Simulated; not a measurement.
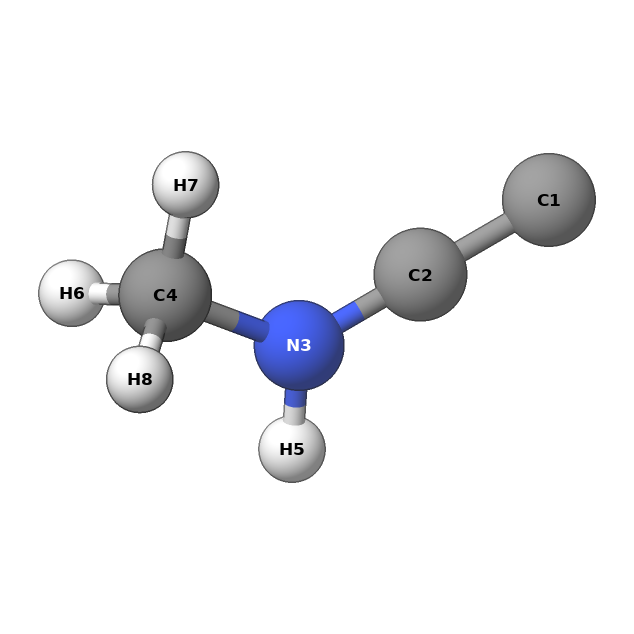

The atoms are numbered. State: charge +1, singlet. The computed structure is the end point of a PBE0-D4/def2-TZVP optimisation. No frequency run is at hand to confirm it as a minimum.

### How are the neighbours of atom 2 arranged?

C2 has 2 neighbours (C1 at 1.32, N3 at 1.25 Å); the arrangement is linear.

### Describe the coordination of atom 4.

C4 has 4 neighbours (N3 at 1.46, H6 at 1.10, H7 at 1.09, H8 at 1.10 Å); the arrangement is tetrahedral.

### How are the neighbours of atom 3 arranged?

N3 has 3 neighbours (C2 at 1.25, C4 at 1.46, H5 at 1.03 Å); the arrangement is trigonal planar.

The PBE0-D4/def2-TZVP run behind this (8 atoms in its input) took 21 s (wall time) on 2 threads of Arm Neoverse V2. The host was shared with other jobs. The program was a development build.
